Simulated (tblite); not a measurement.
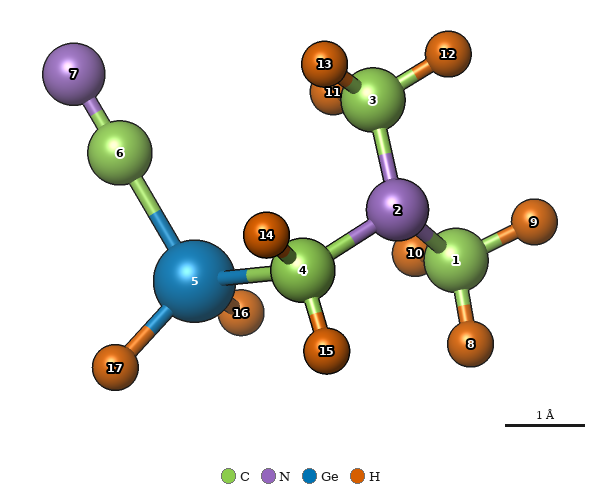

Figure 1. The input geometry (ball-and-stick view, seen at a tilt; atoms are numbered from 1 in the order of the input). Sticks mark near contacts.

**C$_{4}$H$_{10}$GeN$_{2}$: geometry relaxation**

- system: C$_{4}$H$_{10}$GeN$_{2}$
- method: GFN2-xTB geometry optimisation, gas phase (tblite 0.8.0)

Input:
```
{"job": {"xc": "GFN2-xTB", "basis": "xTB", "kind": "relax"}, "charge": 0, "multiplicity": 1}
C     -1.565500    -0.768100     0.793700
N     -1.142300     0.008200    -0.390400
C     -0.867000     1.404500    -0.028200
C     -0.006600    -0.624000    -1.096800
Ge     1.664500    -0.728700    -0.046000
C      2.499800     0.969700     0.010600
N      3.016900     2.010500     0.050000
H     -1.717700    -1.828800     0.532100
H     -2.544700    -0.377100     1.155100
H     -0.845100    -0.696300     1.630000
H     -0.159500     1.490700     0.809100
H     -1.830000     1.896000     0.270300
H     -0.484400     1.962500    -0.899900
H      0.204100    -0.080900    -2.033100
H     -0.290200    -1.655700    -1.383300
H      1.435900    -1.267900     1.392100
H      2.624600    -1.702500    -0.775200
```

The first line tells a small driver script what to run in tblite; the rest is the geometry in Å.

Hardware: 1 CPU thread, shared host.

Launched with:
```bash
OMP_NUM_THREADS=1 python <driver script> task.json out
```

Output:
```
step      E/eV     max force
  0    -581.16692    2.344
  1    -581.12066    6.840
  2    -581.29149    0.500
  3    -581.31558    0.368
  4    -581.34596    0.408
  5    -581.35800    0.290
  6    -581.37674    0.245
  7    -581.38232    0.211
  8    -581.38776    0.195
  9    -581.39129    0.153
 10    -581.39450    0.137
 11    -581.39761    0.143
 12    -581.40120    0.157
 13    -581.40450    0.145
 14    -581.40696    0.098
 15    -581.40885    0.105
 16    -581.41063    0.112
 17    -581.41233    0.091
 18    -581.41370    0.091
 19    -581.41481    0.083
 20    -581.41605    0.099
 21    -581.41763    0.109
 22    -581.41920    0.099
 23    -581.42040    0.082
 24    -581.42142    0.093
 25    -581.42258    0.110
 26    -581.42384    0.099
 27    -581.42475    0.070
 28    -581.42522    0.056
 29    -581.42554    0.055
 30    -581.42598    0.082
 31    -581.42654    0.089
 32    -581.42701    0.063
 33    -581.42726    0.030
 34    -581.42740    0.026
 35    -581.42754    0.028
 36    -581.42771    0.037
 37    -581.42785    0.029
 38    -581.42794    0.022
 39    -581.42801    0.019
 40    -581.42810    0.027
 41    -581.42819    0.030
 42    -581.42827    0.022
 43    -581.42833    0.020
 44    -581.42839    0.020
 45    -581.42847    0.036
 46    -581.42858    0.044
 47    -581.42868    0.036
 48    -581.42874    0.018
 49    -581.42878    0.013
 50    -581.42881    0.017
 51    -581.42884    0.018
 52    -581.42887    0.013
 53    -581.42890    0.013
 54    -581.42894    0.016
 55    -581.42899    0.023
 56    -581.42904    0.021
 57    -581.42908    0.014
 58    -581.42912    0.015
 59    -581.42916    0.018
 60    -581.42920    0.019
 61    -581.42923    0.013
 62    -581.42924    0.009
 63    -581.42925    0.008
 64    -581.42926    0.012
 65    -581.42928    0.034
 66    -581.42930    0.034
 67    -581.42933    0.014
 68    -581.42937    0.024
 69    -581.42939    0.023
 70    -581.42945    0.028
 71    -581.42954    0.034
 72    -581.42966    0.033
 73    -581.42978    0.025
 74    -581.42987    0.018
 75    -581.42993    0.019
 76    -581.43000    0.025
 77    -581.43007    0.022
 78    -581.43011    0.014
 79    -581.43014    0.013
 80    -581.43017    0.014
 81    -581.43021    0.017
 82    -581.43026    0.018
 83    -581.43030    0.016
 84    -581.43035    0.017
 85    -581.43039    0.022
 86    -581.43044    0.022
 87    -581.43048    0.014
 88    -581.43051    0.013
 89    -581.43055    0.015
 90    -581.43058    0.019
 91    -581.43060    0.015
 92    -581.43062    0.012
 93    -581.43064    0.011
 94    -581.43067    0.022
 95    -581.43073    0.036
 96    -581.43082    0.045
 97    -581.43092    0.043
 98    -581.43102    0.032
 99    -581.43111    0.034
100    -581.43121    0.039
101    -581.43134    0.040
102    -581.43150    0.033
103    -581.43158    0.031
104    -581.43166    0.036
105    -581.43172    0.036
106    -581.43178    0.027
107    -581.43181    0.014
108    -581.43183    0.013
109    -581.43185    0.011
110    -581.43190    0.018
111    -581.43194    0.027
112    -581.43201    0.031
113    -581.43208    0.025
114    -581.43218    0.024
115    -581.43229    0.039
116    -581.43242    0.051
117    -581.43254    0.050
118    -581.43267    0.037
119    -581.43280    0.036
120    -581.43293    0.057
121    -581.43305    0.048
122    -581.43319    0.064
123    -581.43332    0.066
124    -581.43346    0.044
125    -581.43361    0.055
126    -581.43394    0.073
127    -581.43435    0.071
128    -581.43471    0.041
129    -581.43448    0.174
130    -581.43499    0.071
131    -581.43491    0.176
132    -581.43514    0.036
133    -581.43521    0.017
134    -581.43530    0.038
135    -581.43536    0.032
136    -581.43542    0.021
137    -581.43547    0.014
138    -581.43551    0.014
139    -581.43554    0.016
140    -581.43558    0.015
141    -581.43562    0.015
142    -581.43568    0.016
143    -581.43573    0.016
144    -581.43578    0.019
145    -581.43582    0.018
146    -581.43586    0.021
147    -581.43590    0.015
148    -581.43594    0.022
149    -581.43595    0.020
150    -581.43597    0.011
151    -581.43598    0.010
152    -581.43600    0.012
153    -581.43602    0.011
154    -581.43603    0.012
155    -581.43605    0.012
156    -581.43607    0.012
157    -581.43609    0.016
158    -581.43612    0.018
159    -581.43614    0.017
160    -581.43616    0.008
161    -581.43617    0.006
162    -581.43617    0.014
163    -581.43617    0.004
164    -581.43618    0.005
165    -581.43618    0.005
166    -581.43618    0.005
167    -581.43618    0.002
```

Trajectory as extended XYZ (Å, eV, eV/Å), 6 of the 12 frames kept, from step=0 to step=167:
```
17
Properties=species:S:1:pos:R:3:forces:R:3 step=0 energy=-581.16692
C    -1.5655   -0.7681    0.7937   -0.3990   0.3870  -0.4130
N    -1.1423    0.0082   -0.3904    0.3020  -0.2440   0.1690
C    -0.8670    1.4045   -0.0282   -0.8870  -0.1080  -0.3170
C    -0.0066   -0.6240   -1.0968   -0.9550   0.2290   0.4030
Ge    1.6645   -0.7287   -0.0460    0.3270  -1.0670   0.1410
C     2.4998    0.9697    0.0106    1.2270   1.9780   0.2800
N     3.0169    2.0105    0.0500   -0.9560  -1.7850  -0.1130
H    -1.7177   -1.8288    0.5321    0.1790   0.4930  -0.0320
H    -2.5447   -0.3771    1.1551    0.6730  -0.1300  -0.3230
H    -0.8451   -0.6963    1.6300   -0.1220  -0.0120  -0.2190
H    -0.1595    1.4907    0.8091    0.0750  -0.0090  -0.0470
H    -1.8300    1.8960    0.2703    0.7430  -0.4980  -0.1620
H    -0.4844    1.9625   -0.8999   -0.0740  -0.3830   0.3430
H     0.2041   -0.0809   -2.0331   -0.2320  -0.0390   0.2910
H    -0.2902   -1.6557   -1.3833   -0.0330   0.4570   0.1490
H     1.4359   -1.2679    1.3921    0.3420   0.2980  -0.5130
H     2.6246   -1.7025   -0.7752   -0.2090   0.4330   0.3610
17
Properties=species:S:1:pos:R:3:forces:R:3 step=30 energy=-581.42598
C    -1.6474   -0.7402    0.7550   -0.0160   0.0120  -0.0070
N    -1.1716   -0.0013   -0.3884   -0.0180  -0.0220  -0.0450
C    -0.9128    1.3774   -0.0589   -0.0330  -0.0050  -0.0090
C    -0.0550   -0.6241   -1.0170    0.0070  -0.0120  -0.0020
Ge    1.7150   -0.7605   -0.0218   -0.0060   0.0790  -0.0230
C     2.5866    0.9462    0.0584    0.0140  -0.0260   0.0180
N     3.0730    1.9831    0.1007   -0.0070   0.0010  -0.0060
H    -1.8430   -1.7718    0.4655   -0.0080   0.0030   0.0000
H    -2.5748   -0.2926    1.1085   -0.0030  -0.0030   0.0130
H    -0.9152   -0.7335    1.5800    0.0170  -0.0190   0.0190
H    -0.1158    1.4727    0.6991    0.0360   0.0150   0.0230
H    -1.8230    1.8304    0.3294    0.0010   0.0230   0.0040
H    -0.6041    1.9137   -0.9548   -0.0010   0.0110  -0.0030
H     0.1840   -0.0774   -1.9352   -0.0110  -0.0040  -0.0070
H    -0.3338   -1.6400   -1.3086    0.0170  -0.0140   0.0210
H     1.7729   -1.2563    1.4021   -0.0070  -0.0310  -0.0120
H     2.6580   -1.6137   -0.8237    0.0170  -0.0080   0.0140
17
Properties=species:S:1:pos:R:3:forces:R:3 step=60 energy=-581.42920
C    -1.6532   -0.7384    0.7572    0.0050  -0.0040   0.0030
N    -1.1775   -0.0062   -0.3913   -0.0100   0.0040  -0.0010
C    -0.9124    1.3739   -0.0706    0.0060   0.0030  -0.0010
C    -0.0612   -0.6337   -1.0171   -0.0110   0.0020  -0.0020
Ge    1.7175   -0.7355   -0.0355    0.0190  -0.0020   0.0030
C     2.5987    0.9623    0.0885   -0.0010  -0.0010   0.0010
N     3.0955    1.9931    0.1502   -0.0070   0.0000   0.0020
H    -1.8915   -1.7594    0.4622   -0.0020  -0.0030  -0.0020
H    -2.5565   -0.2643    1.1376    0.0040   0.0010  -0.0040
H    -0.9030   -0.7682    1.5660    0.0040   0.0020   0.0070
H    -0.1003    1.4712    0.6736    0.0000   0.0050   0.0040
H    -1.8129    1.8348    0.3315    0.0010  -0.0030  -0.0050
H    -0.6162    1.9064   -0.9734   -0.0010   0.0030  -0.0050
H     0.1548   -0.1131   -1.9557    0.0050  -0.0030  -0.0020
H    -0.3262   -1.6637   -1.2697   -0.0060  -0.0020  -0.0010
H     1.7639   -1.2708    1.3748    0.0020  -0.0080  -0.0010
H     2.6735   -1.5764   -0.8381   -0.0080   0.0070   0.0030
17
Properties=species:S:1:pos:R:3:forces:R:3 step=106 energy=-581.43178
C    -1.6097   -0.6898    0.8083    0.0000   0.0000   0.0020
N    -1.1772   -0.0141   -0.3903    0.0010   0.0030   0.0050
C    -0.9082    1.3815   -0.1446    0.0000   0.0010  -0.0010
C    -0.0810   -0.6704   -1.0220   -0.0020   0.0060   0.0030
Ge    1.7195   -0.7665   -0.0797    0.0090  -0.0150  -0.0200
C     2.5186    0.9459    0.2400   -0.0050  -0.0120   0.0010
N     2.9645    1.9854    0.4236    0.0110   0.0160   0.0030
H    -1.8402   -1.7287    0.5759   -0.0020  -0.0020  -0.0020
H    -2.5091   -0.2080    1.1880    0.0040   0.0030   0.0030
H    -0.8359   -0.6648    1.5961    0.0060   0.0010  -0.0060
H    -0.0967    1.5185    0.5928   -0.0070   0.0010  -0.0080
H    -1.8082    1.8643    0.2324   -0.0010  -0.0070  -0.0010
H    -0.6128    1.8640   -1.0753   -0.0110   0.0040   0.0000
H     0.1175   -0.1805   -1.9806    0.0020  -0.0040   0.0010
H    -0.3612   -1.7055   -1.2368    0.0050   0.0080  -0.0020
H     1.8102   -1.4674    1.2530   -0.0020  -0.0060   0.0070
H     2.7028   -1.4519   -0.9906   -0.0090   0.0030   0.0140
17
Properties=species:S:1:pos:R:3:forces:R:3 step=136 energy=-581.43542
C    -1.5018   -0.6250    0.8820    0.0040   0.0040  -0.0040
N    -1.1816   -0.0232   -0.3882   -0.0100   0.0010  -0.0040
C    -0.9757    1.4011   -0.2724    0.0030  -0.0060   0.0030
C    -0.0976   -0.6808   -1.0388   -0.0100   0.0040   0.0020
Ge    1.7120   -0.8092   -0.1183    0.0020   0.0010   0.0100
C     2.4647    0.8539    0.4680    0.0110   0.0170   0.0020
N     2.8916    1.8604    0.8129   -0.0140  -0.0160  -0.0020
H    -1.7020   -1.6865    0.7380    0.0020   0.0050   0.0040
H    -2.3910   -0.1523    1.2957    0.0050   0.0020  -0.0100
H    -0.6735   -0.5146    1.6062    0.0040   0.0030  -0.0050
H    -0.1174    1.6435    0.3770    0.0020  -0.0030  -0.0030
H    -1.8703    1.8618    0.1437    0.0080  -0.0100  -0.0010
H    -0.7938    1.8199   -1.2616   -0.0050   0.0050   0.0140
H     0.0845   -0.1950   -2.0016   -0.0050  -0.0120  -0.0020
H    -0.3829   -1.7174   -1.2443   -0.0010   0.0070  -0.0040
H     1.8055   -1.6982    1.0974    0.0000   0.0000  -0.0030
H     2.7225   -1.3266   -1.1058    0.0030  -0.0010   0.0050
17
Properties=species:S:1:pos:R:3:forces:R:3 step=167 energy=-581.43618
C    -1.4585   -0.5915    0.9063    0.0000  -0.0010   0.0000
N    -1.1818   -0.0262   -0.3902   -0.0010  -0.0010   0.0000
C    -0.9815    1.4019   -0.3176    0.0000  -0.0010   0.0000
C    -0.1104   -0.6967   -1.0489    0.0000   0.0010   0.0000
Ge    1.7072   -0.8205   -0.1401   -0.0010   0.0000   0.0000
C     2.4126    0.8204    0.5576   -0.0020   0.0000   0.0010
N     2.8061    1.8120    0.9768    0.0010   0.0020   0.0000
H    -1.6512   -1.6589    0.8019    0.0010   0.0010   0.0010
H    -2.3398   -0.1143    1.3310    0.0010   0.0000   0.0000
H    -0.6091   -0.4500    1.6009   -0.0010  -0.0010  -0.0020
H    -0.1015    1.6659    0.2923    0.0020  -0.0010   0.0000
H    -1.8630    1.8652    0.1222    0.0000   0.0000   0.0010
H    -0.8426    1.7991   -1.3221    0.0000   0.0010  -0.0020
H     0.0578   -0.2280   -2.0220    0.0000   0.0010   0.0000
H    -0.4023   -1.7353   -1.2341   -0.0010   0.0010   0.0000
H     1.8098   -1.7787    1.0207    0.0000  -0.0010   0.0020
H     2.7411   -1.2524   -1.1446    0.0000   0.0000  -0.0010
```

Results in brief:

```json
{"quantity": "outcome", "value": "converged"}
{"quantity": "total energy", "value": "−581.4362 eV"}
{"quantity": "wall time", "value": "1.1 s"}
{"quantity": "peak memory", "value": "0.18 GiB"}
```

Hardware used: one thread of AMD EPYC 7B13. The machine was shared with other jobs.
